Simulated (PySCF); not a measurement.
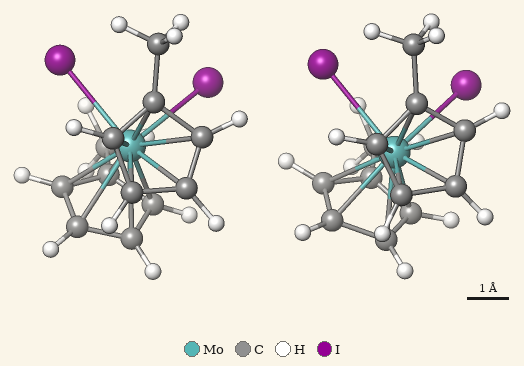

Two geometries of C$_{12}$H$_{14}$I$_{2}$Mo, drawn at one scale. One is the start of a relaxation, the other its converged end. Style: ball-and-stick. Shown from a free direction.

Method: PBE0-D3(BJ)/def2-SVP geometry optimisation, gas phase in PySCF 2.14.0, density-fitted response routines. 

Question: Which geometry has the lower energy?

Answer: The right one is the relaxed one. The start comes from GFN2-xTB. Its atoms were then displaced at random by about 0.03 Å. After 25 geometry steps the energy has fallen by 1.900 eV. An H atom moves most after the best rigid fit: 0.49 Å. By element the largest moves are H 0.49 Å, C 0.27 Å, Mo 0.18 Å, I 0.13 Å. Among the contacts that change: C–Mo 2.476 → 2.325 Å, C–Mo 2.365 → 2.247 Å, C–Mo 2.427 → 2.325 Å, C–C 1.518 → 1.421 Å. Among the angles between lasting bonds that change: Mo–C–H 134.8° → 122.4°, Mo–C–H 132.4° → 121.3°, H–C–H 98.4° → 108.9°. The run took 18 min on 2 threads of AMD EPYC 9R45 96-Core Processor, on a shared host.
